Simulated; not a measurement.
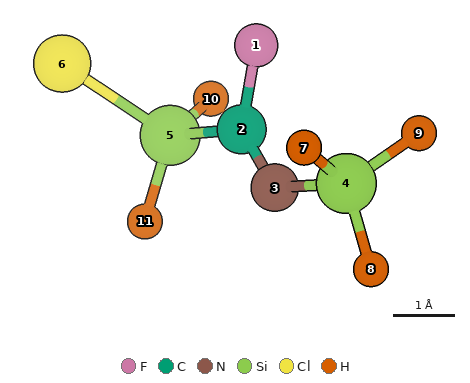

Fig. 1: The structure as given in the input (ball-and-stick view, seen at a tilt; atoms are numbered from 1 in the order of the input). Bond lengths as drawn: Cl–Si 2.19 Å, C–F 1.46 Å, C–N 1.26 Å, C–Si 1.92 Å, H–Si 1.50 to 1.51 Å and N–Si 1.84 Å.

**Run report: CH$_{5}$ClFNSi$_{2}$, nudged elastic band**

System: CH$_{5}$ClFNSi$_{2}$.
Method: RKS PBE-D4/6-31G.

It belongs to a series of runs on one base structure; here: band between the two ends. Figures and captions count atoms from 1; the log counts them from 0 in places.

The input:
```yaml
crystal:
  periodic: [false, false, false]
  atoms:
    - { symbol: F, position_ang: [0.106177, 1.501245, 0.747242] }
    - { symbol: C, position_ang: [0.161122, 0.379123, -0.183332] }
    - { symbol: "N", position_ang: [-0.159648, -0.792189, 0.140253] }
    - { symbol: Si, position_ang: [-0.76084, -1.383018, 1.779947] }
    - { symbol: Si, position_ang: [0.841348, 0.953549, -1.881747] }
    - { symbol: Cl, position_ang: [-0.30424, 2.689815, -2.565252] }
    - { symbol: H, position_ang: [-2.085662, -0.723423, 2.082557] }
    - { symbol: H, position_ang: [-0.927161, -2.873034, 1.653685] }
    - { symbol: H, position_ang: [0.253913, -1.053088, 2.850527] }
    - { symbol: H, position_ang: [2.27253, 1.395317, -1.717889] }
    - { symbol: H, position_ang: [0.667962, -0.151397, -2.88539] }
basis:
  gaussian: { orbitals: "6-31G" }
hamiltonian:
  xc: pbe
  dispersion: d4
neb:
  order_check: false
  images: 5
  f_tol: 0.03
  max_iterations: 38
  final_atoms:
    - { symbol: F, position_ang: [0.19577656, 1.80271163, 1.59419365] }
    - { symbol: C, position_ang: [0.39822994, 1.37758353, 0.28073888] }
    - { symbol: "N", position_ang: [0.19070696, 0.15267081, -0.04997151] }
    - { symbol: Si, position_ang: [-0.46911345, -1.12372517, 1.15453215] }
    - { symbol: Si, position_ang: [0.7100509, -0.67522961, -1.81586093] }
    - { symbol: Cl, position_ang: [0.97048347, 1.36259947, -2.88314517] }
    - { symbol: H, position_ang: [-1.80767511, -0.62969189, 1.6339856] }
    - { symbol: H, position_ang: [-0.5673521, -2.36587003, 0.31358719] }
    - { symbol: H, position_ang: [0.51587731, -1.27707792, 2.28265335] }
    - { symbol: H, position_ang: [0.75341805, 2.16619493, -0.38522305] }
    - { symbol: H, position_ang: [-0.82490152, -0.84726575, -2.10488917] }
  initial_path:
    images:
      - { positions_ang: [[0.106177, 1.501245, 0.747242], [0.161122, 0.379123, -0.183332], [-0.159648, -0.792189, 0.140253], [-0.76084, -1.383018, 1.779947], [0.841348, 0.953549, -1.881747], [-0.30424, 2.689815, -2.565252], [-2.085662, -0.723423, 2.082557], [-0.927161, -2.873034, 1.653685], [0.253913, -1.053088, 2.850527], [2.27253, 1.395317, -1.717889], [0.667962, -0.151397, -2.88539]] }
      - { positions_ang: [[0.09540447, 1.4396452, 0.75092331], [0.1716492, 0.39838181, -0.19387849], [-0.13358218, -0.79858493, 0.08919367], [-0.68964428, -1.33200424, 1.7122914], [0.83401106, 0.97692672, -1.88952389], [-0.30198351, 2.67579887, -2.55699096], [-2.01346787, -0.65797757, 1.99932083], [-0.88341306, -2.81175954, 1.63987509], [0.30687656, -0.97963727, 2.77158214], [1.99483847, 1.13200828, -1.39769534], [0.68481214, -0.09989733, -2.90449675]] }
      - { positions_ang: [[0.08463194, 1.3780454, 0.75460463], [0.18217641, 0.41764062, -0.20442498], [-0.10751637, -0.80498087, 0.03813434], [-0.61844855, -1.28099048, 1.6446358], [0.82667412, 1.00030444, -1.89730079], [-0.29972702, 2.66178274, -2.54872992], [-1.94127374, -0.59253215, 1.91608465], [-0.83966513, -2.75048508, 1.62606517], [0.35984011, -0.90618653, 2.69263728], [1.71714694, 0.86869957, -1.07750168], [0.70166228, -0.04839766, -2.9236035]] }
      - { positions_ang: [[0.07385941, 1.3164456, 0.75828594], [0.19270361, 0.43689943, -0.21497147], [-0.08145055, -0.8113768, -0.01292498], [-0.54725283, -1.22997672, 1.5769802], [0.81933718, 1.02368217, -1.90507768], [-0.29747053, 2.6477666, -2.54046888], [-1.8690796, -0.52708672, 1.83284848], [-0.79591719, -2.68921062, 1.61225526], [0.41280367, -0.8327358, 2.61369242], [1.43945542, 0.60539085, -0.75730802], [0.71851241, 0.00310202, -2.94271025]] }
      - { positions_ang: [[0.11449846, 1.47853428, 1.03692185], [0.26121239, 0.7504608, -0.04973469], [0.00926862, -0.4900276, -0.02527383], [-0.52120637, -1.19455953, 1.43616418], [0.78290842, 0.45737824, -1.87533876], [0.1251808, 2.21937756, -2.65469431], [-1.84861144, -0.56128845, 1.76656085], [-0.71972883, -2.58143043, 1.1793659], [0.44716155, -0.98084984, 2.50334606], [1.21077629, 1.12565887, -0.6332797], [0.2040411, -0.2803539, -2.66343656]] }
      - { positions_ang: [[0.15513751, 1.64062295, 1.31555775], [0.32972116, 1.06402217, 0.1155021], [0.09998779, -0.1686784, -0.03762267], [-0.49515991, -1.15914235, 1.29534817], [0.74647966, -0.10892569, -1.84559984], [0.54783214, 1.79098851, -2.76891974], [-1.82814328, -0.59549017, 1.70027323], [-0.64354046, -2.47365023, 0.74647654], [0.48151943, -1.12896388, 2.39299971], [0.98209717, 1.6459269, -0.50925138], [-0.31043021, -0.56380983, -2.38416287]] }
      - { positions_ang: [[0.19577656, 1.80271163, 1.59419365], [0.39822994, 1.37758353, 0.28073888], [0.19070696, 0.15267081, -0.04997151], [-0.46911345, -1.12372517, 1.15453215], [0.7100509, -0.67522961, -1.81586093], [0.97048347, 1.36259947, -2.88314517], [-1.80767511, -0.62969189, 1.6339856], [-0.5673521, -2.36587003, 0.31358719], [0.51587731, -1.27707792, 2.28265335], [0.75341805, 2.16619493, -0.38522305], [-0.82490152, -0.84726575, -2.10488917]] }
```

Launched with:
```bash
dft run input.yaml --threads 1 --pin off --max-ram 2048MiB --backend cpu --events-out ev --progress --plain --runs-dir out
```

Output:
```
Engine: dft, x86_64-unknown-linux-gnu
Functional definition: PBE
  parameter kappa = 0.804
  parameter beta = 0.06672455060314922
  exchange = pbe_x(kappa = kappa, mu = beta*pi^2/3)
  correlation = pbe_c(beta = beta)
989 factors; integrals over basis functions are off by at most 1.7e-4 eV
mean field evaluation 1: about -33573.6916 eV, gradient 5.4e1 eV
mean field evaluation 2: about -33520.0567 eV, gradient 1.3e2 eV
mean field evaluation 4: about -33579.3714 eV, gradient 1.8e1 eV
mean field evaluation 8: about -33579.9628 eV, gradient 1.1e-1 eV
mean field evaluation 16: about -33579.9572 eV, gradient 6.5e-5 eV
mean field -33579.95716121 eV, -1234.0406643619 hartree, gradient 6.5e-5 eV, S^2 0.000000; 0 other end points of the search recorded, 0 dependent functions left out
the calculation of the forces begins
reference -33579.95720717 eV, -1234.0406660511 hartree; 36, 36 occupied and 40, 40 virtual orbitals, 989 factors
989 factors; integrals over basis functions are off by at most 2.1e-4 eV
mean field evaluation 32: about -33579.8289 eV, gradient 6.0e-5 eV
mean field -33579.82892816 eV, -1234.0359518842 hartree, gradient 6.0e-5 eV, S^2 0.000000; 0 other end points of the search recorded, 0 dependent functions left out
[... from here on the field's lines of each further geometry are left out, up to the last ...]
NEB iter   1: max|band force component| = 7.832e0 eV/Å  barrier→ = 6.7086 eV  barrier← = 6.6356 eV  Δτ_max = 0.1980 Å  (227 SCF iters)
NEB iter   2: max|band force component| = 3.282e0 eV/Å  barrier→ = 4.4470 eV  barrier← = 4.3741 eV  Δτ_max = 0.1954 Å  (170 SCF iters)
NEB iter   3: max|band force component| = 2.600e0 eV/Å  barrier→ = 3.2035 eV  barrier← = 3.1305 eV  Δτ_max = 0.1969 Å  (161 SCF iters)
NEB iter   4: max|band force component| = 2.252e0 eV/Å  barrier→ = 3.0586 eV  barrier← = 2.9856 eV  Δτ_max = 0.1949 Å  (156 SCF iters)
NEB iter   5: max|band force component| = 1.788e0 eV/Å  barrier→ = 3.3082 eV  barrier← = 3.2353 eV  Δτ_max = 0.1996 Å  (152 SCF iters)
NEB iter   6: max|band force component| = 2.166e0 eV/Å  barrier→ = 3.5783 eV  barrier← = 3.5053 eV  Δτ_max = 0.1024 Å  (154 SCF iters)
NEB iter   7: max|band force component| = 1.800e0 eV/Å  barrier→ = 3.2431 eV  barrier← = 3.1701 eV  Δτ_max = 0.1022 Å  (148 SCF iters)
NEB iter   8: max|band force component| = 1.799e0 eV/Å  barrier→ = 2.8329 eV  barrier← = 2.7600 eV  Δτ_max = 0.0985 Å  (149 SCF iters)
NEB iter   9: max|band force component| = 1.780e0 eV/Å  barrier→ = 2.5693 eV  barrier← = 2.4963 eV  Δτ_max = 0.1011 Å  (146 SCF iters)
NEB iter  10: max|band force component| = 1.946e0 eV/Å  barrier→ = 2.2123 eV  barrier← = 2.1393 eV  Δτ_max = 0.0500 Å  (146 SCF iters)
NEB iter  11: max|band force component| = 1.672e0 eV/Å  barrier→ = 1.9994 eV  barrier← = 1.9264 eV  Δτ_max = 0.0500 Å  (140 SCF iters)
NEB iter  12: max|band force component| = 7.532e-1 eV/Å  barrier→ = 1.8494 eV  barrier← = 1.7765 eV  Δτ_max = 0.1003 Å  (145 SCF iters)
NEB iter  13: max|band force component| = 5.832e-1 eV/Å  barrier→ = 2.0474 eV  barrier← = 1.9744 eV  Δτ_max = 0.0987 Å  (144 SCF iters)
NEB iter  14: max|band force component| = 1.858e0 eV/Å  barrier→ = 1.8940 eV  barrier← = 1.8211 eV  CI = image 2  Δτ_max = 0.1984 Å  (145 SCF iters)
NEB iter  15: max|band force component| = 1.677e0 eV/Å  barrier→ = 2.2585 eV  barrier← = 2.1856 eV  CI = image 2  Δτ_max = 0.1966 Å  (142 SCF iters)
NEB iter  16: max|band force component| = 1.233e0 eV/Å  barrier→ = 2.7752 eV  barrier← = 2.7023 eV  CI = image 2  Δτ_max = 0.1988 Å  (148 SCF iters)
NEB iter  17: max|band force component| = 8.937e-1 eV/Å  barrier→ = 2.8399 eV  barrier← = 2.7670 eV  CI = image 2  Δτ_max = 0.2000 Å  (149 SCF iters)
NEB iter  18: max|band force component| = 7.770e-1 eV/Å  barrier→ = 2.6887 eV  barrier← = 2.6158 eV  CI = image 2  Δτ_max = 0.1840 Å  (153 SCF iters)
NEB iter  19: max|band force component| = 9.553e-1 eV/Å  barrier→ = 2.5829 eV  barrier← = 2.5100 eV  CI = image 2  Δτ_max = 0.0940 Å  (148 SCF iters)
NEB iter  20: max|band force component| = 9.669e-1 eV/Å  barrier→ = 2.5618 eV  barrier← = 2.4888 eV  CI = image 2  Δτ_max = 0.0468 Å  (146 SCF iters)
NEB iter  21: max|band force component| = 5.729e-1 eV/Å  barrier→ = 2.5489 eV  barrier← = 2.4759 eV  CI = image 2  Δτ_max = 0.0467 Å  (143 SCF iters)
NEB iter  22: max|band force component| = 1.962e-1 eV/Å  barrier→ = 2.5439 eV  barrier← = 2.4709 eV  CI = image 2  Δτ_max = 0.0928 Å  (145 SCF iters)
NEB iter  23: max|band force component| = 2.264e-1 eV/Å  barrier→ = 2.5428 eV  barrier← = 2.4698 eV  CI = image 2  Δτ_max = 0.0467 Å  (143 SCF iters)
NEB iter  24: max|band force component| = 2.058e-1 eV/Å  barrier→ = 2.5422 eV  barrier← = 2.4692 eV  CI = image 2  Δτ_max = 0.0273 Å  (139 SCF iters)
NEB iter  25: max|band force component| = 9.124e-2 eV/Å  barrier→ = 2.5415 eV  barrier← = 2.4685 eV  CI = image 2  Δτ_max = 0.0180 Å  (139 SCF iters)
NEB iter  26: max|band force component| = 4.712e-2 eV/Å  barrier→ = 2.5409 eV  barrier← = 2.4679 eV  CI = image 2  Δτ_max = 0.0382 Å  (128 SCF iters)
NEB iter  27: max|band force component| = 1.085e-1 eV/Å  barrier→ = 2.5404 eV  barrier← = 2.4675 eV  CI = image 2  Δτ_max = 0.0191 Å  (139 SCF iters)
NEB iter  28: max|band force component| = 6.217e-2 eV/Å  barrier→ = 2.5402 eV  barrier← = 2.4672 eV  CI = image 2  Δτ_max = 0.0126 Å  (131 SCF iters)
the calculation of the forces begins
reference -33579.53711623 eV, -1234.0252279936 hartree; 36, 36 occupied and 40, 40 virtual orbitals, 989 factors
989 factors; integrals over basis functions are off by at most 1.9e-4 eV
mean field -33577.40755028 eV, -1233.9469678886 hartree, gradient 1.0e-5 eV, S^2 0.000000; 1 other end points of the search recorded, 0 dependent functions left out
the calculation of the forces begins
reference -33577.40759401 eV, -1233.9469694955 hartree; 36, 36 occupied and 40, 40 virtual orbitals, 989 factors
NEB iter  29: max|band force component| = 2.319e-2 eV/Å  barrier→ = 2.5400 eV  barrier← = 2.4671 eV  CI = image 2  Δτ_max = 0.0000 Å  (269 SCF iters)
```

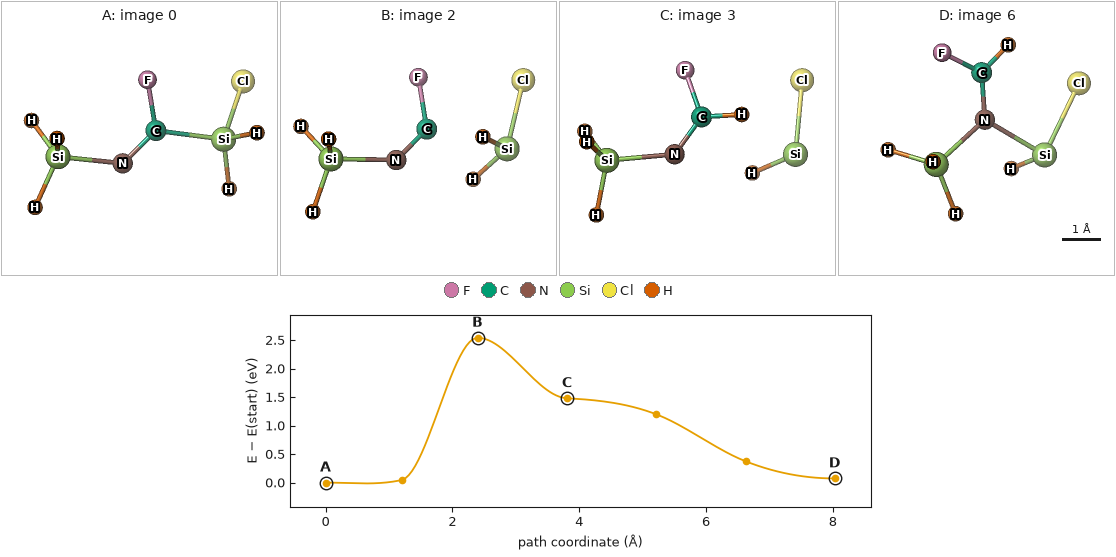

Fig. 2: Images of the last band (counted from 0; ball-and-stick, seen at a tilt) above the energy along the path; the line is a cubic interpolation that uses the forces. The highest image is number 2, 2.540 eV above the start and 2.467 eV above the end (the climbing image); the end lies 0.073 eV above the start. The path is 8.03 Å long. The band converged in 29 iterations.

```
Total energy: -33577.69778653 eV, -1233.9576338740 hartree
Atom 0 at    -0.361032     1.674028     0.303797 Å, force    -0.004222     0.007582     0.000332 eV/Å
Atom 1 at     0.216574     0.473222    -0.217567 Å, force    -0.009788    -0.022798     0.005080 eV/Å
Atom 2 at     0.179405    -0.659691     0.295061 Å, force     0.001747     0.017744    -0.000751 eV/Å
Atom 3 at    -0.588134    -1.397428     1.779097 Å, force     0.001921    -0.002515    -0.001364 eV/Å
Atom 4 at     1.098443     0.954575    -2.364912 Å, force    -0.007032     0.005497    -0.009788 eV/Å
Atom 5 at     0.167109     2.931679    -2.712045 Å, force     0.004883    -0.003770    -0.001841 eV/Å
Atom 6 at    -1.970124    -0.831694     2.017063 Å, force     0.000554     0.000447     0.003028 eV/Å
Atom 7 at    -0.655210    -2.881788     1.540395 Å, force    -0.000526     0.000880    -0.001400 eV/Å
Atom 8 at     0.319072    -1.090592     2.947479 Å, force     0.001193    -0.002338    -0.002604 eV/Å
Atom 9 at     1.645169     0.837867    -0.912622 Å, force     0.012439     0.001311     0.011587 eV/Å
Atom 10 at     0.014229    -0.067278    -2.655146 Å, force    -0.001168    -0.002042    -0.002280 eV/Å
Dipole moment:     0.022947    -0.654789     0.384776 e Å
this run last wrote the band of iteration 29 to [file]
```

The last band as extended XYZ (Å, eV, eV/Å):
```
11
Properties=species:S:1:pos:R:3:forces:R:3 image=0 energy=-33580.23778
F     0.1062    1.5012    0.7472   -0.0017  -0.0147  -0.0025
C     0.1611    0.3791   -0.1833    0.0073   0.0148   0.0006
N    -0.1596   -0.7922    0.1403   -0.0097   0.0091   0.0065
Si   -0.7608   -1.3830    1.7799    0.0045  -0.0006  -0.0048
Si    0.8413    0.9535   -1.8817    0.0026  -0.0016   0.0028
Cl   -0.3042    2.6898   -2.5653   -0.0051   0.0031  -0.0049
H    -2.0857   -0.7234    2.0826   -0.0010  -0.0015   0.0016
H    -0.9272   -2.8730    1.6537   -0.0008  -0.0020  -0.0016
H     0.2539   -1.0531    2.8505    0.0000  -0.0014   0.0016
H     2.2725    1.3953   -1.7179    0.0033  -0.0004  -0.0024
H     0.6680   -0.1514   -2.8854    0.0006  -0.0047   0.0031
11
Properties=species:S:1:pos:R:3:forces:R:3 image=1 energy=-33580.19287
F    -0.5215    1.6469    0.5285   -0.0622  -0.0160   0.0757
C    -0.0064    0.5113   -0.1956   -0.0891   0.0180   0.0145
N     0.0091   -0.6636    0.2489   -0.0621  -0.0029  -0.0129
Si   -0.6199   -1.3959    1.8036   -0.0145   0.0028   0.0100
Si    0.7790    0.9306   -1.8901   -0.1120  -0.0088   0.1675
Cl    0.2195    2.9097   -2.6313    0.0197  -0.0101   0.0256
H    -2.0027   -0.8663    2.1052   -0.0133  -0.0105   0.0352
H    -0.6604   -2.8837    1.5759   -0.0023   0.0027   0.0180
H     0.3366   -1.0645    2.9252    0.0066   0.0157  -0.0079
H     2.2429    0.9101   -1.5760    0.2257   0.0251  -0.2424
H     0.2892   -0.0917   -2.8737    0.1035  -0.0160  -0.0834
11
Properties=species:S:1:pos:R:3:forces:R:3 image=2 energy=-33577.69774
F    -0.3610    1.6740    0.3038   -0.0042   0.0076   0.0003
C     0.2166    0.4732   -0.2176   -0.0098  -0.0228   0.0051
N     0.1794   -0.6597    0.2951    0.0017   0.0177  -0.0008
Si   -0.5881   -1.3974    1.7791    0.0019  -0.0025  -0.0014
Si    1.0984    0.9546   -2.3649   -0.0070   0.0055  -0.0098
Cl    0.1671    2.9317   -2.7120    0.0049  -0.0038  -0.0018
H    -1.9701   -0.8317    2.0171    0.0006   0.0004   0.0030
H    -0.6552   -2.8818    1.5404   -0.0005   0.0009  -0.0014
H     0.3191   -1.0906    2.9475    0.0012  -0.0023  -0.0026
H     1.6452    0.8379   -0.9126    0.0124   0.0013   0.0116
H     0.0142   -0.0673   -2.6551   -0.0012  -0.0020  -0.0023
11
Properties=species:S:1:pos:R:3:forces:R:3 image=3 energy=-33578.75806
F    -0.2196    1.6799    0.6318    0.0080   0.0037   0.0235
C     0.6594    0.6345    0.2146    0.0254   0.0088   0.0184
N     0.5613   -0.5752    0.5318    0.0338   0.0124   0.0256
Si   -0.5868   -1.3788    1.7172   -0.0062  -0.0034  -0.0033
Si    1.0482    0.7210   -2.9265   -0.0073  -0.0191  -0.0448
Cl    0.0047    2.7120   -3.0278   -0.0080  -0.0125  -0.0175
H    -1.9798   -0.7905    1.7004    0.0009   0.0032  -0.0182
H    -0.6199   -2.8380    1.3520   -0.0021   0.0019  -0.0181
H     0.0473   -1.1940    3.0756   -0.0137  -0.0099   0.0032
H     1.4446    1.0738   -0.4232   -0.0106   0.0130   0.0385
H    -0.2938   -0.1019   -2.8254   -0.0202   0.0019  -0.0074
11
Properties=species:S:1:pos:R:3:forces:R:3 image=4 energy=-33579.03908
F     0.0096    1.7465    1.2368    0.0779   0.0145   0.2103
C     0.6582    0.9114    0.2979   -0.0084   0.1028   0.0433
N     0.4549   -0.3363    0.2083   -0.0254   0.0565  -0.1112
Si   -0.5629   -1.2581    1.4838    0.0024   0.0255  -0.0884
Si    0.9386    0.1233   -2.6488   -0.0399  -0.1717   0.0861
Cl    0.1330    2.2598   -2.8921    0.0406  -0.1101   0.0694
H    -1.9837   -0.7490    1.5156    0.0023   0.0009  -0.0654
H    -0.5168   -2.7172    1.1249    0.0269   0.0261  -0.0990
H     0.0903   -1.0395    2.8323    0.0153   0.0198  -0.0910
H     1.3368    1.5049   -0.3179   -0.0276   0.1357   0.0422
H    -0.4926   -0.5028   -2.8203   -0.0641  -0.1001   0.0037
11
Properties=species:S:1:pos:R:3:forces:R:3 image=5 energy=-33579.86319
F     0.2747    1.6786    1.5437    0.0940  -0.0386   0.1300
C     0.6121    1.1624    0.2954   -0.0059   0.0997   0.0126
N     0.3062   -0.0330   -0.0507   -0.0619   0.1019  -0.0985
Si   -0.5240   -1.1576    1.2334    0.0084   0.0272  -0.1039
Si    0.7928   -0.3775   -2.1636   -0.0435  -0.1668   0.1800
Cl    0.3447    1.8501   -2.7814    0.0855  -0.1203   0.0626
H    -1.9590   -0.7154    1.3473    0.0061  -0.0003  -0.0744
H    -0.3988   -2.5752    0.7567    0.0390   0.0420  -0.1633
H     0.1855   -0.9738    2.5553    0.0277  -0.0024  -0.1116
H     1.1350    1.8862   -0.3310   -0.0761   0.1441   0.0093
H    -0.7037   -0.8019   -2.3846   -0.0734  -0.0866   0.1573
11
Properties=species:S:1:pos:R:3:forces:R:3 image=6 energy=-33580.16482
F     0.1958    1.8027    1.5942    0.0001  -0.0057  -0.0065
C     0.3982    1.3776    0.2807    0.0013   0.0144   0.0187
N     0.1907    0.1527   -0.0500    0.0026  -0.0067  -0.0097
Si   -0.4691   -1.1237    1.1545   -0.0049  -0.0017   0.0057
Si    0.7101   -0.6752   -1.8159    0.0019   0.0044   0.0008
Cl    0.9705    1.3626   -2.8831   -0.0001  -0.0016  -0.0010
H    -1.8077   -0.6297    1.6340    0.0046  -0.0014  -0.0023
H    -0.5674   -2.3659    0.3136    0.0001   0.0048   0.0025
H     0.5159   -1.2771    2.2827   -0.0017   0.0009  -0.0034
H     0.7534    2.1662   -0.3852   -0.0023  -0.0066  -0.0044
H    -0.8249   -0.8473   -2.1049   -0.0016  -0.0007  -0.0005
```

Key numbers:

- outcome: converged
- highest image above the start: 2.540 eV
- highest image above the end: 2.467 eV
- hardware: 1 thread of Intel Xeon @ 2.70GHz, 189 GiB of memory available, shared host
- wall time: 11 min
- peak memory: 0.15 GiB

Remarks:

Whether the highest image is a saddle point, and of what order, was not checked.
